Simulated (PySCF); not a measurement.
# C$_{3}$H$_{5}$F$_{3}$O: spin–spin coupling calculation

The run: spin–spin coupling calculation of C$_{3}$H$_{5}$F$_{3}$O (1,1,1-trifluoro-2-propanol). Method and program: PBE0/6-31G indirect spin-spin coupling, non-relativistic, gas phase (PySCF 2.14.0).

The geometry comes from this level: GFN2-xTB.

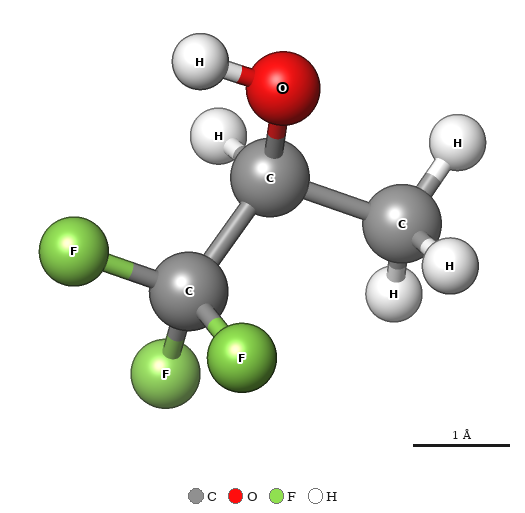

*The structure (ball-and-stick view, seen at a tilt).*

Bond lengths as drawn: C–C 1.52 to 1.54 Å, C–F 1.33 to 1.35 Å, C–H 1.09 to 1.10 Å, C–O 1.40 Å and H–O 0.97 Å.

Input
```
{"job": {"kind": "j", "xc": "PBE0", "basis": "6-31G"}, "charge": 0, "multiplicity": 1}
C      1.121149    -0.859518     0.009964
C      0.151436     0.234882    -0.416374
O      0.715388     1.482069    -0.129968
C     -1.182775     0.071448     0.329340
F     -1.803567    -1.068344    -0.004788
F     -2.027970     1.074970     0.020636
F     -1.054882     0.075320     1.657719
H      0.697124    -1.838539    -0.193921
H      2.050058    -0.742274    -0.539018
H      1.330121    -0.763609     1.072073
H     -0.091275     0.141304    -1.488804
H      0.096392     2.191605    -0.342886
```

The first line tells a small driver script what to run in PySCF; the rest is the geometry in Å.

Launch command:
```bash
OMP_NUM_THREADS=1 python <driver script> task.json out
```

The program's output
```
coarse grid: 10704 points
cycle   1  E = -491.2437995928  dE =  1.211e+00  |g| = 1.041e+00  |ddm| = 3.183e+00
cycle   2  E = -491.0034031237  dE =  2.404e-01  |g| = 1.592e+00  |ddm| = 2.188e+00
cycle   3  E = -491.4650196964  dE = -4.616e-01  |g| = 6.119e-02  |ddm| = 1.326e+00
cycle   4  E = -491.4656270761  dE = -6.074e-04  |g| = 3.908e-02  |ddm| = 9.497e-02
cycle   5  E = -491.4659677631  dE = -3.407e-04  |g| = 5.811e-03  |ddm| = 3.487e-02
cycle   6  E = -491.4659736140  dE = -5.851e-06  |g| = 1.751e-03  |ddm| = 6.295e-03
final grid: 106504 points
cycle   7  E = -491.4497210884  dE = -2.035e-05  |g| = 8.410e-03  |ddm| = 1.846e-02
cycle   8  E = -491.4497084466  dE =  1.264e-05  |g| = 1.185e-02  |ddm| = 1.712e-02
cycle   9  E = -491.4497357205  dE = -2.727e-05  |g| = 6.340e-04  |ddm| = 9.793e-03
cycle  10  E = -491.4497358112  dE = -9.070e-08  |g| = 1.255e-04  |ddm| = 6.517e-04
cycle  11  E = -491.4497358141  dE = -2.978e-09  |g| = 5.488e-05  |ddm| = 1.483e-04
cycle  12  E = -491.4497358146  dE = -4.476e-10  |g| = 1.078e-05  |ddm| = 4.788e-05
```

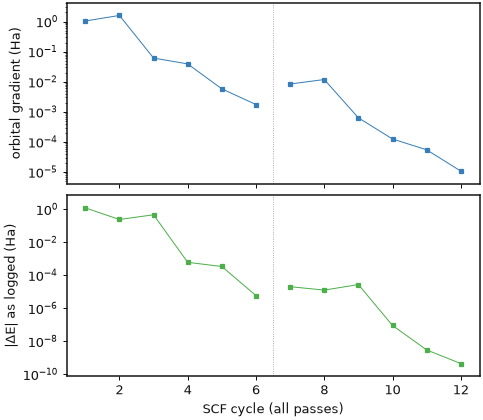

*Convergence of the self-consistent field: orbital gradient and size of the energy change against the SCF cycle. The dotted line marks the change from a coarse to the final integration grid.*

The first 6 cycles use a coarse grid, the final grid takes over at cycle 7, and the field converges after 12 cycles in all.

```
converged SCF energy = -491.4497358146

Indirect spin-spin couplings (Hz)
  i      j    bonds     total        FC       PSO       DSO        SD
  0 C    1 C    1     50.445    50.750    -0.583     0.278         -
  0 C    2 O    2     -9.203    -9.214     0.022    -0.011         -
  0 C    3 C    2     -2.162    -2.227    -0.038     0.103         -
  0 C    4 F    3     -0.947    -0.693    -0.254     0.084    -0.085
  0 C    5 F    3      4.382     3.393     0.695    -0.321     0.615
  0 C    6 F    3      0.707     1.265    -0.633     0.111    -0.036
  0 C    7 H    1    143.723   141.763     1.065     0.895         -
  0 C    8 H    1    147.745   145.879     1.024     0.842         -
  0 C    9 H    1    148.501   146.652     0.932     0.917         -
  0 C   10 H    2     -3.828    -3.878     0.085    -0.035         -
  0 C   11 H    3      8.963     9.434     0.226    -0.697         -
  1 C    2 O    1     19.731    20.240    -0.338    -0.170         -
  1 C    3 C    1     72.848    73.380    -0.987     0.456         -
  1 C    4 F    2     33.500    35.754    -2.852     0.215     0.384
  1 C    5 F    2     30.908    31.176    -1.727     0.209     1.250
  1 C    6 F    2     28.201    27.266    -0.874     0.183     1.626
  1 C    7 H    2     -1.220    -1.396     0.073     0.103         -
  1 C    8 H    2     -6.260    -6.388     0.054     0.073         -
  1 C    9 H    2     -7.050    -7.152    -0.009     0.111         -
  1 C   10 H    1    169.621   167.911     0.235     1.475         -
  1 C   11 H    2     -0.734    -0.609     0.180    -0.305         -
  2 O    3 C    2     -1.203    -1.624     0.475    -0.054         -
  2 O    4 F    3      2.490     4.030     0.377     0.187    -2.104
  2 O    5 F    3      3.078     1.388     1.653    -0.051     0.087
  2 O    6 F    3      1.266     0.235     0.867    -0.031     0.195
  2 O    7 H    3    -11.459   -11.604    -0.100     0.245         -
  2 O    8 H    3     -1.501    -1.279    -0.191    -0.031         -
  2 O    9 H    3     -1.568    -1.353    -0.165    -0.050         -
  2 O   10 H    2     -3.241    -2.923    -0.381     0.064         -
  2 O   11 H    1    -59.434   -49.608    -9.161    -0.665         -
  3 C    4 F    1   -349.341  -329.704   -29.280     1.716     7.927
  3 C    5 F    1   -332.800  -316.459   -26.597     1.718     8.539
  3 C    6 F    1   -350.320  -326.333   -32.652     1.745     6.920
  3 C    7 H    3      1.283     1.029    -0.056     0.309         -
  3 C    8 H    3      9.738     9.767     0.211    -0.240         -
  3 C    9 H    3      3.217     2.966    -0.035     0.287         -
  3 C   10 H    2      0.218    -0.294     0.034     0.477         -
  3 C   11 H    3      0.997     0.808    -0.144     0.333         -
  4 F    5 F    2    142.612    86.009     1.580     0.236    54.787
  4 F    6 F    2    119.570    79.298   -13.227     0.237    53.262
  4 F    7 H    4      2.271     2.230    -1.140     1.363    -0.182
  4 F    8 H    4     -0.494     0.170     0.570    -1.101    -0.133
  4 F    9 H    4      0.269     0.217     0.662    -0.387    -0.223
  4 F   10 H    3     -2.347    -2.460     0.136     0.623    -0.646
  4 F   11 H    4     -2.191    -0.736     0.129    -1.377    -0.206
  5 F    6 F    2    112.566    81.509   -21.887     0.281    52.664
  5 F    7 H    4     -1.860    -1.040     0.449    -1.267    -0.002
  5 F    8 H    4      4.260     4.742     0.834    -1.401     0.085
  5 F    9 H    4     -1.228    -0.689     0.721    -1.241    -0.019
  5 F   10 H    3     -0.378    -1.132     0.859     0.397    -0.503
  5 F   11 H    4     -0.326    -0.652    -1.378     2.067    -0.363
  6 F    7 H    4      0.349     0.102     0.586    -0.102    -0.237
  6 F    9 H    4      1.537     1.200    -0.974     1.467    -0.156
  6 F   10 H    3     15.698    16.550     0.948    -1.875     0.075
  7 H    8 H    2    -20.032   -18.804     1.052    -2.280         -
  7 H    9 H    2    -19.262   -18.190     0.968    -2.040         -
  7 H   10 H    3      2.288     2.123     0.049     0.116         -
  7 H   11 H    4      2.607     4.143     0.860    -2.397         -
  8 H    9 H    2    -20.203   -19.090     0.993    -2.106         -
  8 H   10 H    3      4.605     4.595     0.094    -0.085         -
  8 H   11 H    4     -1.967    -0.249     0.669    -2.387         -
  9 H   10 H    3     10.877    12.352     1.035    -2.510         -
  9 H   11 H    4     -2.115    -0.460     0.646    -2.301         -
 10 H   11 H    3      0.332     0.591     0.138    -0.397         -
```

Results in brief

```json
{"quantity": "outcome", "value": "converged"}
{"quantity": "total energy", "value": "−491.449736 hartree"}
{"quantity": "HOMO", "value": "−8.49 eV"}
{"quantity": "LUMO", "value": "1.88 eV"}
{"quantity": "dipole moment", "value": "1.76 D"}
{"quantity": "hardware", "value": "1 CPU thread, shared host"}
{"quantity": "wall time", "value": "8.6 s"}
{"quantity": "peak memory", "value": "0.52 GiB"}
```

Remarks

Settings chosen away from the usual ones: PBE0/6-31G.

Hardware used: one thread of Arm Neoverse V1. The machine was shared with other jobs.
